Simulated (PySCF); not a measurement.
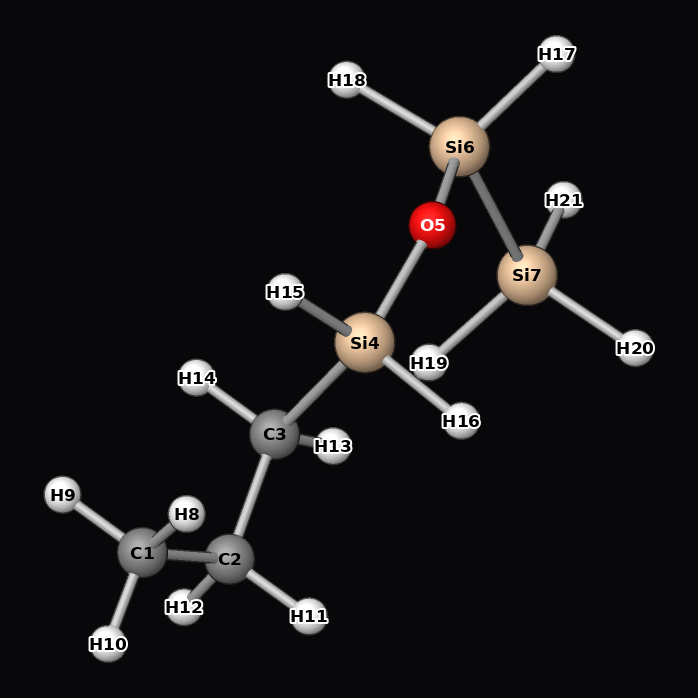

The questions are on ESP-fitted charges. Computed geometry: PBE0-D3(BJ)/def2-SVP optimisation. No frequency run is at hand to confirm it as a minimum. Level of theory: PBE0/pcSseg-1 in dichloromethane (IEF-PCM) (PySCF 2.14.0).

> Which atom carries the highest charge (most positive or least negative)?

Si4 (0.69 e).

> And the lowest?

O5 (−0.52 e).

Give the ESP-fitted charges atom by atom.

```json
{"atom": "C1", "value (e)": "−0.33"}
{"atom": "C2", "value (e)": "0.15"}
{"atom": "C3", "value (e)": "−0.25"}
{"atom": "Si4", "value (e)": "0.69"}
{"atom": "O5", "value (e)": "−0.52"}
{"atom": "Si6", "value (e)": "0.50"}
{"atom": "Si7", "value (e)": "0.11"}
{"atom": "H8", "value (e)": "0.07"}
{"atom": "H9", "value (e)": "0.08"}
{"atom": "H10", "value (e)": "0.09"}
{"atom": "H11", "value (e)": "−0.01"}
{"atom": "H12", "value (e)": "0.00"}
{"atom": "H13", "value (e)": "0.05"}
{"atom": "H14", "value (e)": "0.08"}
{"atom": "H15", "value (e)": "−0.16"}
{"atom": "H16", "value (e)": "−0.16"}
{"atom": "H17", "value (e)": "−0.11"}
{"atom": "H18", "value (e)": "−0.11"}
{"atom": "H19", "value (e)": "−0.05"}
{"atom": "H20", "value (e)": "−0.05"}
{"atom": "H21", "value (e)": "−0.06"}
```

The PBE0/pcSseg-1 NMR shielding run behind this (21 atoms in its input) took 36 s (wall time) on one thread of Arm Neoverse V1, with a peak memory of 1.1 GiB. The host was shared with other jobs.
